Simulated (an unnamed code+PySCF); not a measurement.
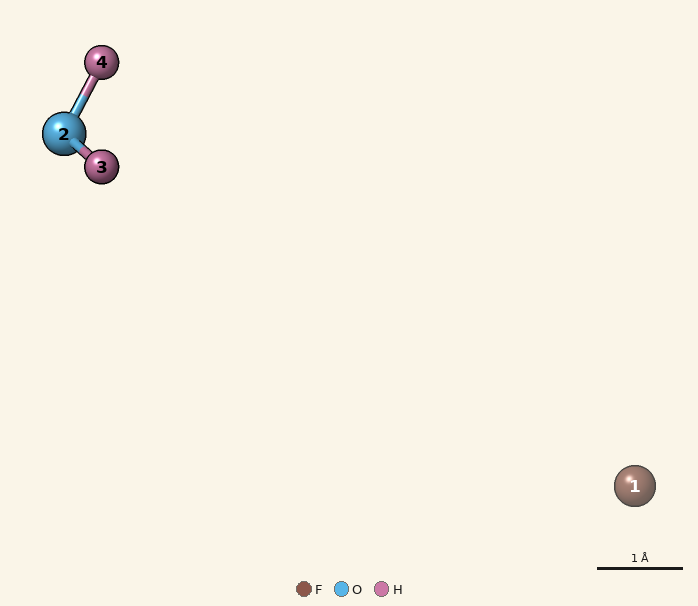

Simulated data, not a measurement (program: the unnamed code+PySCF).

Orthographic view. Distant atoms are faded towards the background colour. Charge −1, singlet. Geometry: a fixed input geometry, not necessarily a minimum.

Give the distance matrix in Å.

```tsv
atom	F1	O2	H3	H4
F1	0.00			
O2	10.00	0.00		
H3	10.04	0.96	0.00	
H4	10.04	0.96	1.51	0.00
```
